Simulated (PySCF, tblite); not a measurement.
# Si₁₉H₃₀O: electronic excitations, NMR shifts, part 2 of 2

tblite 0.8.0 and PySCF 2.14.0. Atoms count from 0. Earlier steps stand in the parts before.

## 4. NMR shifts: GIAO KT3/pcSseg-1

Job settings and geometry (Å):

```
{"job": {"kind": "nmr", "xc": "KT3", "basis": "pcSseg-1", "pop": false}, "charge": 0, "multiplicity": 1}
Si     0.303317     1.626554     0.648618
Si    -0.059208     1.636346    -1.682649
Si     0.041219    -0.604511    -2.383900
Si     1.873753    -1.559228    -1.284207
Si     2.239728    -3.851429    -1.511337
Si     2.746797    -4.341090    -3.740735
Si    -1.719273    -1.599444     0.752862
Si    -1.783187    -1.901683    -1.581172
Si    -1.503341    -4.163945    -2.202191
Si    -1.077463    -4.472288    -4.487748
Si     0.279225    -4.995444    -0.919580
Si     1.031082    -5.340870    -4.946522
Si    -0.760586     2.591450     4.282522
Si    -1.128077     2.897083     1.991528
Si     0.319168    -0.631223     1.296613
Si    -1.236402     5.163032     1.433149
Si     0.606462     6.160629     4.735327
Si     0.386040     6.487356     2.438989
Si    -0.830468     4.529133     5.566415
O      1.370169    -1.376475     0.275765
H      1.635625     2.256071     0.852947
H      0.890688     2.489545    -2.419628
H     -1.365121     2.246468    -1.994158
H      0.214600    -0.802017    -3.842863
H      3.095160    -0.731820    -1.318429
H      3.362126    -4.335720    -0.676039
H      3.104001    -3.084881    -4.424347
H      3.976892    -5.134698    -3.855713
H     -2.773939    -0.706568     1.267866
H     -2.019234    -2.876836     1.420923
H     -3.046242    -1.371358    -2.140915
H     -2.739366    -4.903273    -1.861195
H     -1.195291    -3.155181    -5.137141
H     -2.143881    -5.250360    -5.134472
H     -0.021612    -4.875090     0.514475
H      0.427393    -6.448870    -1.104036
H      1.308126    -5.333548    -6.390853
H      1.011274    -6.780458    -4.634575
H      0.591281     2.012099     4.405656
H     -1.615810     1.518817     4.810843
H     -2.473201     2.340087     1.707813
H      0.935919    -0.938818     2.593394
H     -1.197029     5.297225    -0.030470
H     -2.558140     5.715424     1.775359
H      0.470598     7.429695     5.465682
H      1.991025     5.760384     5.035904
H      0.203385     7.914613     2.139437
H      1.667219     6.179026     1.783742
H     -2.206843     5.056507     5.511537
H     -0.625272     4.282842     7.001540
```

Level: GIAO KT3/pcSseg-1 NMR shielding, non-relativistic, gas phase.

Standard output:

```text
start: PBE on a coarse grid of 48293 points
cycle   1  E = -5590.3819882352  dE =  9.414e-01  |g| = 9.740e-01  |ddm| = 7.027e+00
cycle   2  E = -5588.3965294341  dE =  1.985e+00  |g| = 2.972e+00  |ddm| = 8.380e+00
cycle   3  E = -5590.5272457395  dE = -2.131e+00  |g| = 3.188e-01  |ddm| = 8.094e+00
cycle   4  E = -5590.5319514387  dE = -4.706e-03  |g| = 2.895e-01  |ddm| = 1.432e+00
cycle   5  E = -5590.5645920479  dE = -3.264e-02  |g| = 7.397e-02  |ddm| = 7.911e-01
cycle   6  E = -5590.5663595489  dE = -1.768e-03  |g| = 2.249e-02  |ddm| = 1.822e-01
cycle   7  E = -5590.5665159151  dE = -1.564e-04  |g| = 6.488e-03  |ddm| = 5.183e-02
final grid: 365066 points
cycle   8  E = -5638.7384678593  dE = -1.027e-01  |g| = 5.387e-01  |ddm| = 1.370e+00
cycle   9  E = -5638.7316065100  dE =  6.861e-03  |g| = 4.031e-01  |ddm| = 9.263e-01
cycle  10  E = -5638.7359334264  dE = -4.327e-03  |g| = 3.175e-01  |ddm| = 9.460e-01
cycle  11  E = -5638.7565071895  dE = -2.057e-02  |g| = 1.404e-02  |ddm| = 4.363e-01
cycle  12  E = -5638.7565475771  dE = -4.039e-05  |g| = 8.842e-03  |ddm| = 4.691e-02
cycle  13  E = -5638.7565784182  dE = -3.084e-05  |g| = 1.902e-03  |ddm| = 2.367e-02
cycle  14  E = -5638.7565861401  dE = -7.722e-06  |g| = 7.345e-04  |ddm| = 5.031e-03
cycle  15  E = -5638.7565807627  dE =  5.377e-06  |g| = 1.706e-04  |ddm| = 1.861e-03
cycle  16  E = -5638.7565840703  dE = -3.308e-06  |g| = 6.203e-05  |ddm| = 4.370e-04
converged SCF energy = -5638.7565840703

GIAO shielding tensors (ppm)
atom      isotropic    diamagn.    paramagn.     s11        s22        s33       span
  0 Si     479.770     888.279    -408.509    444.773    488.267    506.269     61.496
  1 Si     468.345     886.804    -418.459    440.294    468.197    496.545     56.250
  2 Si     493.085     887.518    -394.433    482.019    485.918    511.319     29.300
  3 Si     367.347     885.000    -517.653    298.103    353.829    450.109    152.006
  4 Si     489.492     884.913    -395.421    479.121    489.046    500.310     21.189
  5 Si     487.730     883.634    -395.904    468.390    491.194    503.606     35.217
  6 Si     479.475     887.474    -408.000    459.574    472.543    506.306     46.732
  7 Si     475.373     886.942    -411.569    449.497    468.669    507.953     58.456
  8 Si     481.129     885.539    -404.410    457.746    489.700    495.942     38.196
  9 Si     477.779     883.956    -406.177    460.140    474.418    498.780     38.640
 10 Si     476.300     884.828    -408.528    447.241    488.330    493.330     46.089
 11 Si     483.540     881.178    -397.638    468.335    485.568    496.718     28.383
 12 Si     479.498     885.730    -406.232    463.992    475.104    499.398     35.406
 13 Si     486.601     886.800    -400.200    464.540    494.601    500.661     36.121
 14 Si     375.341     885.371    -510.030    298.909    357.056    470.058    171.149
 15 Si     481.135     884.563    -403.429    463.998    479.121    500.286     36.287
 16 Si     483.798     881.783    -397.985    466.355    484.865    500.174     33.820
 17 Si     484.949     883.295    -398.346    466.882    482.200    505.765     38.884
 18 Si     483.463     882.151    -398.688    466.069    488.739    495.580     29.511
 19 O      316.400     406.239     -89.839    189.268    369.515    390.416    201.148
 20 H       27.830      35.517      -7.686     23.212     27.728     32.551      9.339
 21 H       27.630      32.907      -5.278     22.867     26.075     33.947     11.080
 22 H       27.815      33.706      -5.892     23.676     27.084     32.683      9.007
 23 H       28.216      35.191      -6.975     23.092     27.402     34.153     11.061
 24 H       25.296      32.711      -7.415     21.489     25.220     29.179      7.690
 25 H       27.896      31.778      -3.882     23.613     25.093     34.982     11.369
 26 H       28.550      30.476      -1.925     24.611     27.681     33.358      8.747
 27 H       28.285      29.018      -0.733     23.531     25.628     35.697     12.166
 28 H       28.177      34.393      -6.216     23.396     27.248     33.887     10.491
 29 H       28.004      33.959      -5.954     23.294     27.329     33.390     10.096
 30 H       27.636      33.711      -6.075     22.989     25.929     33.990     11.001
 31 H       27.856      32.037      -4.182     23.220     25.397     34.951     11.731
 32 H       28.146      31.013      -2.867     24.066     28.148     32.224      8.158
 33 H       28.037      29.339      -1.302     23.313     25.427     35.371     12.059
 34 H       27.854      32.014      -4.160     23.663     27.131     32.767      9.104
 35 H       27.974      32.361      -4.386     24.218     25.125     34.580     10.363
 36 H       28.243      27.275       0.968     24.074     25.128     35.528     11.454
 37 H       28.269      28.555      -0.286     25.121     25.595     34.091      8.970
 38 H       28.431      33.168      -4.736     24.056     28.701     32.537      8.480
 39 H       28.296      32.243      -3.947     23.134     27.598     34.156     11.022
 40 H       28.216      34.424      -6.208     23.977     27.590     33.080      9.103
 41 H       25.479      33.408      -7.930     20.895     25.326     30.214      9.319
 42 H       28.312      31.306      -2.995     23.326     27.823     33.785     10.459
 43 H       28.164      31.065      -2.901     24.737     25.754     34.001      9.264
 44 H       28.215      26.296       1.918     23.806     25.407     35.432     11.626
 45 H       28.267      28.815      -0.548     25.356     25.631     33.813      8.457
 46 H       28.248      28.392      -0.144     23.645     25.722     35.378     11.733
 47 H       28.254      31.016      -2.762     24.607     26.917     33.238      8.631
 48 H       28.342      29.449      -1.107     25.285     26.322     33.419      8.134
 49 H       28.244      28.202       0.042     23.910     25.466     35.358     11.448
```

Run time: 47 s. Hardware: 2 threads of Intel Xeon Platinum 8488C, shared host; peak memory 1.2 GiB.

The references, computed at this level on geometries of the same kind, shield at (ppm): 1H TMS 31.76, 29Si TMS 361.7, 17O H2O 330.8. Their shielding less the atom's gives the shift. The references are single molecules in the gas phase, so shifts against H2O, NH3, PH3, H3PO4 or CFCl3 are not on the usual liquid scales and can be off by tens of ppm.

```
atoms                              environment  σ (ppm)  δ (ppm)
  H24  hydrogen on a silicon bonded to O, 2 Si    25.30     6.46
  H41  hydrogen on a silicon bonded to O, 2 Si    25.48     6.28
  H21     hydrogen on a silicon bonded to 2 Si    27.63     4.13
  H30     hydrogen on a silicon bonded to 3 Si    27.64     4.12
  H22     hydrogen on a silicon bonded to 2 Si    27.81     3.95
  H20     hydrogen on a silicon bonded to 3 Si    27.83     3.93
  H34     hydrogen on a silicon bonded to 2 Si    27.85     3.91
  H31     hydrogen on a silicon bonded to 3 Si    27.86     3.90
  H25     hydrogen on a silicon bonded to 3 Si    27.90     3.86
  H35     hydrogen on a silicon bonded to 2 Si    27.97     3.79
  H29     hydrogen on a silicon bonded to 2 Si    28.00     3.76
  H33     hydrogen on a silicon bonded to 2 Si    28.04     3.72
  H32     hydrogen on a silicon bonded to 2 Si    28.15     3.61
  H43     hydrogen on a silicon bonded to 2 Si    28.16     3.60
  H28     hydrogen on a silicon bonded to 2 Si    28.18     3.58
  H44     hydrogen on a silicon bonded to 2 Si    28.21     3.55
  H23     hydrogen on a silicon bonded to 3 Si    28.22     3.54
  H40     hydrogen on a silicon bonded to 3 Si    28.22     3.54
  H36     hydrogen on a silicon bonded to 2 Si    28.24     3.52
  H49     hydrogen on a silicon bonded to 2 Si    28.24     3.52
  H46     hydrogen on a silicon bonded to 2 Si    28.25     3.51
  H47     hydrogen on a silicon bonded to 2 Si    28.25     3.51
  H45     hydrogen on a silicon bonded to 2 Si    28.27     3.49
  H37     hydrogen on a silicon bonded to 2 Si    28.27     3.49
  H27     hydrogen on a silicon bonded to 2 Si    28.29     3.47
  H39     hydrogen on a silicon bonded to 2 Si    28.30     3.46
  H42     hydrogen on a silicon bonded to 2 Si    28.31     3.45
  H48     hydrogen on a silicon bonded to 2 Si    28.34     3.42
  H38     hydrogen on a silicon bonded to 2 Si    28.43     3.33
  H26     hydrogen on a silicon bonded to 2 Si    28.55     3.21
  Si3             silicon bonded to O, 2 Si, H    367.3     -5.7
 Si14             silicon bonded to O, 2 Si, H    375.3    -13.7
  Si1              silicon bonded to 2 Si, 2 H    468.3   -106.7
  Si7                silicon bonded to 3 Si, H    475.4   -113.7
 Si10              silicon bonded to 2 Si, 2 H    476.3   -114.6
  Si9              silicon bonded to 2 Si, 2 H    477.8   -116.1
  Si6              silicon bonded to 2 Si, 2 H    479.5   -117.8
 Si12              silicon bonded to 2 Si, 2 H    479.5   -117.8
  Si0                silicon bonded to 3 Si, H    479.8   -118.1
  Si8                silicon bonded to 3 Si, H    481.1   -119.5
```

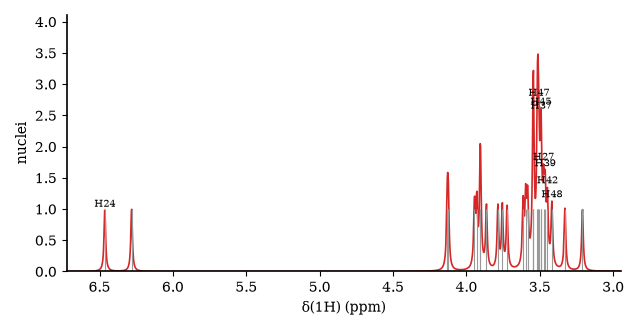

1H lines at the computed shifts, without couplings. Lines are broadened to a width of 0.01 ppm (Lorentzian).

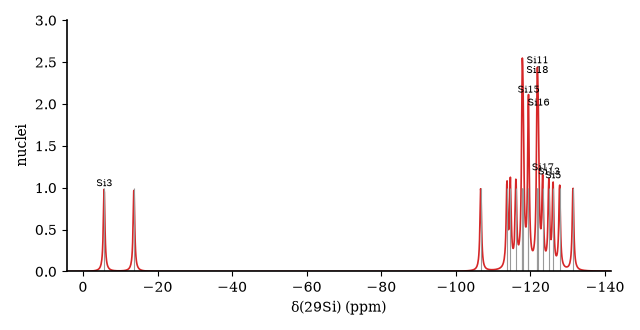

29Si lines at the computed shifts, without couplings. Lines are broadened to a width of 0.50 ppm (Lorentzian).

Ring of atoms Si0, Si1, Si2, Si3, Si14, O19: NICS(0) -0.8, NICS(1) -0.8, NICS(1)zz 3.0 ppm (means of both faces).

Ring of atoms Si0, Si1, Si2, Si6, Si7, Si14: NICS(0) -1.0, NICS(1) -1.5, NICS(1)zz 1.5 ppm (means of both faces).

The two faces differ (NICS(1)zz 5.0 and -2.0 ppm).

Ring of atoms Si2, Si3, Si4, Si7, Si8, Si10: NICS(0) -1.6, NICS(1) -1.6, NICS(1)zz 2.9 ppm (means of both faces).

## 5. Results

The summary covers parts 1 to 2.

```
                                quantity                                                                                                                     value
            lowest singlet (PBE0/6-31G*)                                                                                               4.55 eV (273 nm), f = 0.016
brightest single state of those computed                                                                                               state 6, 5.12 eV, f = 0.027
                          lowest triplet                                                                                                                   4.19 eV
    1H shifts against TMS (KT3/pcSseg-1)                           6.46, 6.28, 4.13, 4.12, 3.95, 3.93, 3.91, 3.90, 3.86, 3.79, 3.76, 3.72, 3.61, 3.60 ppm and more
  29Si shifts against TMS (KT3/pcSseg-1)  -5.7, -13.7, -106.7, -113.7, -114.6, -116.1, -117.8, -117.8, -118.1, -119.5, -119.5, -121.8, -121.9, -122.1 ppm and more
   17O shifts against H2O (KT3/pcSseg-1)                                                                                                                  14.4 ppm
```

The lowest singlet, at 4.55 eV, is HOMO→LUMO 0.91 and is weak; of the 6 states computed, the strongest absorption comes from state 6 at 5.12 eV (the last computed, so partners may be missing). The lowest triplet lies 0.36 eV below the lowest singlet. At KT3/pcSseg-1: Shielding is most anisotropic at O19 (span 201 ppm, paramagnetic term -90 ppm).
